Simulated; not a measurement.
## Geometry relaxation of CH₅NOSi

The run: geometry relaxation of CH₅NOSi, SMILES N=C[SiH2]O. Method and program: RKS B3LYP-D4/def2-SVP.

It belongs to a series of runs on one base structure; here: end point A relaxed.

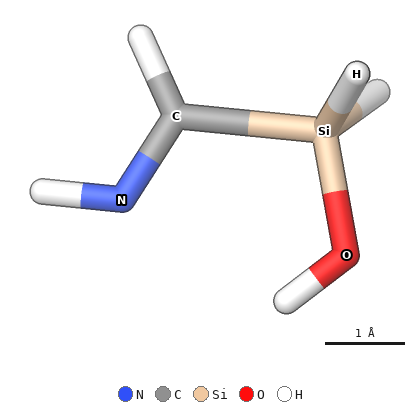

The starting structure (stick view, seen on its broad side).

### The input
```yaml
crystal:
  periodic: [false, false, false]
  atoms:
    - { symbol: "N", position_ang: [-0.92719, 0.92827, -0.9415] }
    - { symbol: C, position_ang: [0.27131, 0.61674, -0.71027] }
    - { symbol: Si, position_ang: [0.57039, -0.65343, 0.67155] }
    - { symbol: O, position_ang: [-0.88861, -1.05447, 1.24511] }
    - { symbol: H, position_ang: [-1.08558, 1.61266, -1.68341] }
    - { symbol: H, position_ang: [1.11857, 1.04586, -1.26205] }
    - { symbol: H, position_ang: [1.36586, -0.03389, 1.73014] }
    - { symbol: H, position_ang: [1.21982, -1.83589, 0.10856] }
    - { symbol: H, position_ang: [-1.64459, -0.62585, 0.84187] }
basis:
  gaussian: { orbitals: def2-SVP }
hamiltonian:
  xc: b3lyp
  dispersion: d4
relax:
  f_tol: 0.015
  max_steps: 40
```

Hardware: 1 thread of Intel Xeon @ 2.50GHz (Skylake/Cascade Lake), 189 GiB of memory available, shared host.

Launch command:
```bash
dft run input.yaml --threads 1 --pin off --max-ram 2048MiB --backend cpu --events-out ev --progress --plain --runs-dir out
```

### The program's output
```
The last accepted step is kept in [file] (removed where the run ends without a failure and the disk answers)
Engine: dft, x86_64-unknown-linux-gnu
Functional definition: B3LYP
  parameter a0 = 0.2
  parameter ax = 0.72
  parameter ac = 0.81
  exchange = (1 - a0 - ax)*slater_x + ax*b88_x + a0*exact_x
  correlation = (1 - ac)*vwn_rpa_c + ac*lyp_c
912 factors; integrals over basis functions are off by at most 3.4e-4 eV
mean field evaluation 1: about -12520.1351 eV, gradient 6.3e1 eV
mean field evaluation 2: about -12508.4243 eV, gradient 9.9e1 eV
mean field evaluation 4: about -12527.6808 eV, gradient 5.7e0 eV
mean field evaluation 8: about -12527.7672 eV, gradient 5.0e-1 eV
mean field evaluation 16: about -12527.7678 eV, gradient 5.1e-5 eV
mean field -12527.76783079 eV, -460.3869761555 hartree, gradient 5.1e-5 eV, S^2 0.000000; 0 other end points of the search recorded, 0 dependent functions left out
the calculation of the forces begins
reference -12527.76807564 eV, -460.3869851537 hartree; 20, 20 occupied and 65, 65 virtual orbitals, 912 factors
relax step   1: F+E_penalty+E_count = -12528.02912899 eV  Δ(F+E_penalty+E_count) = +0.000e0 eV  max|allowed force component| = 1.423e0 eV/Å  Δτ_max = 0.0000 Å  (25 SCF iters, accepted)
these checks for a lower state are left out or cut short: starts, cluster_reference, orbital_swaps, neighbouring_geometries, increment
912 factors; integrals over basis functions are off by at most 3.6e-4 eV
mean field -12527.84825714 eV, -460.3899317693 hartree, gradient 1.8e-5 eV, S^2 0.000000; 0 other end points of the search recorded, 0 dependent functions left out
the calculation of the forces begins
reference -12527.84850289 eV, -460.3899408003 hartree; 20, 20 occupied and 65, 65 virtual orbitals, 912 factors
relax step   2: F+E_penalty+E_count = -12528.10958814 eV  Δ(F+E_penalty+E_count) = -8.046e-2 eV  max|allowed force component| = 5.767e-1 eV/Å  Δτ_max = 0.0526 Å  (29 SCF iters, accepted)
these checks for a lower state are left out or cut short: starts, cluster_reference, orbital_swaps, neighbouring_geometries, increment
912 factors; integrals over basis functions are off by at most 3.8e-4 eV
mean field -12527.87169065 eV, -460.3907929351 hartree, gradient 1.8e-5 eV, S^2 0.000000; 0 other end points of the search recorded, 0 dependent functions left out
the calculation of the forces begins
reference -12527.87193629 eV, -460.3908019620 hartree; 20, 20 occupied and 65, 65 virtual orbitals, 912 factors
relax step   3: F+E_penalty+E_count = -12528.13373799 eV  Δ(F+E_penalty+E_count) = -2.415e-2 eV  max|allowed force component| = 2.326e-1 eV/Å  Δτ_max = 0.0734 Å  (29 SCF iters, accepted)
these checks for a lower state are left out or cut short: starts, cluster_reference, orbital_swaps, neighbouring_geometries, increment
912 factors; integrals over basis functions are off by at most 3.8e-4 eV
mean field evaluation 32: about -12527.8677 eV, gradient 1.6e-2 eV
mean field -12527.88231381 eV, -460.3911833290 hartree, gradient 1.9e-5 eV, S^2 0.000000; 0 other end points of the search recorded, 0 dependent functions left out
the calculation of the forces begins
reference -12527.88255925 eV, -460.3911923488 hartree; 20, 20 occupied and 65, 65 virtual orbitals, 912 factors
relax step   4: F+E_penalty+E_count = -12528.14457733 eV  Δ(F+E_penalty+E_count) = -1.084e-2 eV  max|allowed force component| = 2.148e-1 eV/Å  Δτ_max = 0.0610 Å  (29 SCF iters, accepted)
these checks for a lower state are left out or cut short: starts, cluster_reference, orbital_swaps, neighbouring_geometries, increment
912 factors; integrals over basis functions are off by at most 3.8e-4 eV
mean field -12527.88355477 eV, -460.3912289332 hartree, gradient 2.0e-5 eV, S^2 0.000000; 0 other end points of the search recorded, 0 dependent functions left out
the calculation of the forces begins
reference -12527.88379960 eV, -460.3912379308 hartree; 20, 20 occupied and 65, 65 virtual orbitals, 912 factors
relax step   5: F+E_penalty+E_count = -12528.14651381 eV  Δ(F+E_penalty+E_count) = -1.936e-3 eV  max|allowed force component| = 1.724e-1 eV/Å  Δτ_max = 0.0720 Å  (29 SCF iters, accepted)
these checks for a lower state are left out or cut short: starts, cluster_reference, orbital_swaps, neighbouring_geometries, increment
912 factors; integrals over basis functions are off by at most 3.8e-4 eV
mean field -12527.88498166 eV, -460.3912813705 hartree, gradient 1.9e-5 eV, S^2 0.000000; 0 other end points of the search recorded, 0 dependent functions left out
the calculation of the forces begins
reference -12527.88522666 eV, -460.3912903743 hartree; 20, 20 occupied and 65, 65 virtual orbitals, 912 factors
relax step   6: F+E_penalty+E_count = -12528.14796054 eV  Δ(F+E_penalty+E_count) = -1.447e-3 eV  max|allowed force component| = 1.276e-1 eV/Å  Δτ_max = 0.0141 Å  (30 SCF iters, accepted)
these checks for a lower state are left out or cut short: starts, cluster_reference, orbital_swaps, neighbouring_geometries, increment
912 factors; integrals over basis functions are off by at most 3.8e-4 eV
mean field -12527.88580892 eV, -460.3913117718 hartree, gradient 1.9e-5 eV, S^2 0.000000; 0 other end points of the search recorded, 0 dependent functions left out
the calculation of the forces begins
reference -12527.88605399 eV, -460.3913207781 hartree; 20, 20 occupied and 65, 65 virtual orbitals, 912 factors
relax step   7: F+E_penalty+E_count = -12528.14861469 eV  Δ(F+E_penalty+E_count) = -6.542e-4 eV  max|allowed force component| = 1.229e-2 eV/Å  Δτ_max = 0.0116 Å  (30 SCF iters, accepted)
912 factors; integrals over basis functions are off by at most 3.8e-4 eV
mean field evaluation 64: about -12527.7944 eV, gradient 5.7e0 eV
```

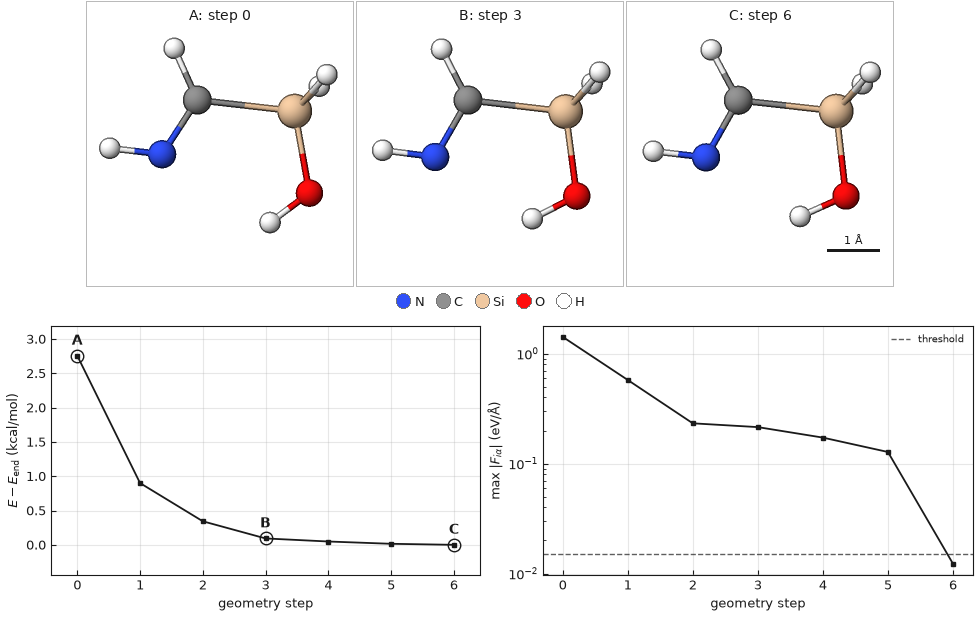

Frames of the relaxation (ball-and-stick view, seen on its broad side) above the curves, on which the letters mark them (the first geometry is step 0 here and step 1 in the log).

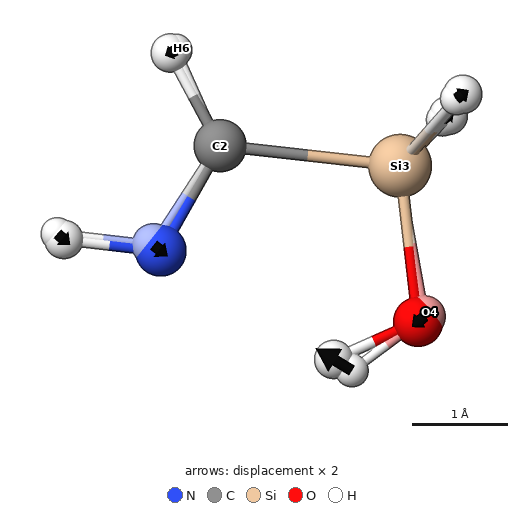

Start (faint) and end (solid) with the displacements as black arrows, magnified 2 times (ball-and-stick view, seen on its broad side). The two geometries are laid on each other by the best rigid fit. The energy falls by 2.76 kcal/mol in 6 geometry steps. The largest force component goes from 1.4 to 0.012 eV/Å. The largest move after the best rigid fit is that of H9, 0.23 Å. By element the largest moves are H 0.23 Å, N 0.10 Å, O 0.09 Å, Si 0.03 Å, C 0.02 Å. Distances before and after: Si3–O4 1.618 → 1.660 Å, Si3–H7 1.462 → 1.491 Å, O4–H9 0.958 → 0.977 Å, N1–C2 1.260 → 1.278 Å. Among the angles that change: Si3–O4–H9 116.8° → 107.7°, Si3–C2–H6 120.3° → 124.3°, H7–Si3–H8 112.3° → 108.4°. (Atoms are counted from 1 in the order of the input.)

```
mean field -12527.88580892 eV, -460.3913117718 hartree, gradient 1.9e-5 eV, S^2 0.000000; 1 other end points of the search recorded, 0 dependent functions left out
the calculation of the forces begins
reference -12527.88605399 eV, -460.3913207781 hartree; 20, 20 occupied and 65, 65 virtual orbitals, 912 factors
Total energy: -12528.14885976 eV, -460.4009787120 hartree
Atom 0 at    -0.965631     0.869469    -0.874259 Å, force    -0.002573    -0.005152     0.002385 eV/Å
Atom 1 at     0.272035     0.605008    -0.694472 Å, force    -0.010283     0.009944    -0.012286 eV/Å
Atom 2 at     0.577400    -0.671679     0.691266 Å, force     0.006201     0.001809     0.000085 eV/Å
Atom 3 at    -0.960160    -1.016704     1.212232 Å, force    -0.007763     0.000360     0.000671 eV/Å
Atom 4 at    -1.125054     1.557154    -1.622475 Å, force     0.005539    -0.003335     0.006381 eV/Å
Atom 5 at     1.074704     1.080406    -1.294787 Å, force     0.007569    -0.005422     0.005164 eV/Å
Atom 6 at     1.427455    -0.073973     1.760691 Å, force    -0.000534    -0.000102    -0.002232 eV/Å
Atom 7 at     1.281177    -1.866365     0.142664 Å, force    -0.000889     0.003246    -0.001028 eV/Å
Atom 8 at    -1.581947    -0.483315     0.679139 Å, force     0.002734    -0.001348     0.000860 eV/Å
Dipole moment:     0.230618     0.378670    -0.440599 e Å
```

### Trajectory as extended XYZ (Å, eV, eV/Å), 7 frames, from step=1 to step=7
```
9
Properties=species:S:1:pos:R:3:forces:R:3 step=1 energy=-12528.02913
N    -0.9272    0.9283   -0.9415   -1.4225  -0.1524   0.2940
C     0.2713    0.6167   -0.7103    0.8989  -0.2184   0.1764
Si    0.5704   -0.6534    0.6715    0.2708   0.4726  -0.5589
O    -0.8886   -1.0545    1.2451   -0.9887  -0.6598   0.8204
H    -1.0856    1.6127   -1.6834    0.2620   0.1827  -0.2259
H     1.1186    1.0459   -1.2620    0.3363   0.2399  -0.3041
H     1.3659   -0.0339    1.7301    0.5017   0.1638   0.3166
H     1.2198   -1.8359    0.1086    0.4625  -0.3736  -0.1688
H    -1.6446   -0.6259    0.8419   -0.3210   0.3451  -0.3497
9
Properties=species:S:1:pos:R:3:forces:R:3 step=2 energy=-12528.10959
N    -0.9435    0.9134   -0.9239   -0.5073  -0.1263   0.2029
C     0.2744    0.6168   -0.7066    0.2927  -0.0065  -0.0556
Si    0.5631   -0.6578    0.6769    0.3484   0.2478  -0.2949
O    -0.9259   -1.0425    1.2349   -0.5767  -0.3825   0.4742
H    -1.0947    1.6006   -1.6708    0.1848   0.0665  -0.0960
H     1.1148    1.0600   -1.2796    0.0274   0.0667  -0.0618
H     1.4115   -0.0560    1.7353    0.0980   0.0485   0.0983
H     1.2675   -1.8419    0.1257    0.0847  -0.1070  -0.0500
H    -1.6672   -0.5925    0.8080    0.0480   0.1928  -0.2170
9
Properties=species:S:1:pos:R:3:forces:R:3 step=3 energy=-12528.13374
N    -0.9586    0.8898   -0.8968    0.0323  -0.0461  -0.0220
C     0.2742    0.6072   -0.7058    0.0170   0.1454  -0.0328
Si    0.5721   -0.6633    0.6819    0.0877   0.0494  -0.0932
O    -0.9483   -1.0257    1.2209   -0.1909  -0.1752   0.2146
H    -1.1004    1.5789   -1.6483    0.0424  -0.0026   0.0248
H     1.0972    1.0794   -1.2894   -0.1030  -0.0632   0.0230
H     1.4318   -0.0653    1.7493   -0.0629  -0.0190  -0.0392
H     1.2859   -1.8572    0.1336   -0.0551   0.0380   0.0291
H    -1.6538   -0.5438    0.7548    0.2326   0.0733  -0.1044
9
Properties=species:S:1:pos:R:3:forces:R:3 step=4 energy=-12528.14458
N    -0.9626    0.8810   -0.8874    0.0631  -0.0366  -0.0117
C     0.2732    0.6070   -0.7025   -0.0682   0.0544   0.0293
Si    0.5661   -0.6658    0.6852    0.2148  -0.0040  -0.0330
O    -0.9573   -1.0268    1.2235    0.0223  -0.1438   0.1588
H    -1.1096    1.5693   -1.6369   -0.0042   0.0285  -0.0136
H     1.0886    1.0807   -1.2913   -0.0584  -0.0414   0.0141
H     1.4295   -0.0738    1.7475   -0.0365   0.0294   0.0185
H     1.2839   -1.8548    0.1421   -0.0388  -0.0227  -0.0193
H    -1.6118   -0.5167    0.7199   -0.0942   0.1363  -0.1431
9
Properties=species:S:1:pos:R:3:forces:R:3 step=5 energy=-12528.14651
N    -0.9706    0.8657   -0.8738    0.1092   0.0783   0.0697
C     0.2686    0.6093   -0.6846   -0.0350  -0.0830  -0.1724
Si    0.5803   -0.6722    0.6924   -0.0718   0.0035   0.0574
O    -0.9609   -1.0162    1.2093    0.0389   0.0034  -0.0087
H    -1.1228    1.5593   -1.6185   -0.0217  -0.0486  -0.0149
H     1.0721    1.0695   -1.2966   -0.0162   0.0585   0.0570
H     1.4272   -0.0685    1.7622    0.0018  -0.0309  -0.0111
H     1.2815   -1.8676    0.1394    0.0036   0.0294   0.0092
H    -1.5753   -0.4793    0.6703   -0.0087  -0.0106   0.0138
9
Properties=species:S:1:pos:R:3:forces:R:3 step=6 energy=-12528.14796
N    -0.9659    0.8659   -0.8693    0.0250   0.0291  -0.0356
C     0.2738    0.6073   -0.6975    0.0052  -0.1186   0.1276
Si    0.5783   -0.6721    0.6919   -0.0083   0.0452  -0.0499
O    -0.9617   -1.0129    1.2079   -0.0019  -0.0112   0.0131
H    -1.1333    1.5528   -1.6155   -0.0072   0.0212  -0.0224
H     1.0799    1.0786   -1.2952   -0.0256   0.0371  -0.0367
H     1.4274   -0.0747    1.7617    0.0017   0.0014   0.0059
H     1.2815   -1.8669    0.1442    0.0016  -0.0053  -0.0015
H    -1.5799   -0.4780    0.6717    0.0095   0.0011  -0.0004
9
Properties=species:S:1:pos:R:3:forces:R:3 step=7 energy=-12528.14862
N    -0.9656    0.8695   -0.8743   -0.0026  -0.0052   0.0024
C     0.2720    0.6050   -0.6945   -0.0103   0.0099  -0.0123
Si    0.5774   -0.6717    0.6913    0.0062   0.0018   0.0001
O    -0.9602   -1.0167    1.2122   -0.0078   0.0004   0.0007
H    -1.1251    1.5572   -1.6225    0.0055  -0.0033   0.0064
H     1.0747    1.0804   -1.2948    0.0076  -0.0054   0.0052
H     1.4275   -0.0740    1.7607   -0.0005  -0.0001  -0.0022
H     1.2812   -1.8664    0.1427   -0.0009   0.0032  -0.0010
H    -1.5819   -0.4833    0.6791    0.0027  -0.0013   0.0009
```

### Key numbers

- outcome: converged
- total energy: −12528.1489 eV
- mean-field energy: −12527.8861 eV
- largest force (length of the vector) at the end: 0.019 eV/Å
- wall time: 53 s
- peak memory: 0.17 GiB
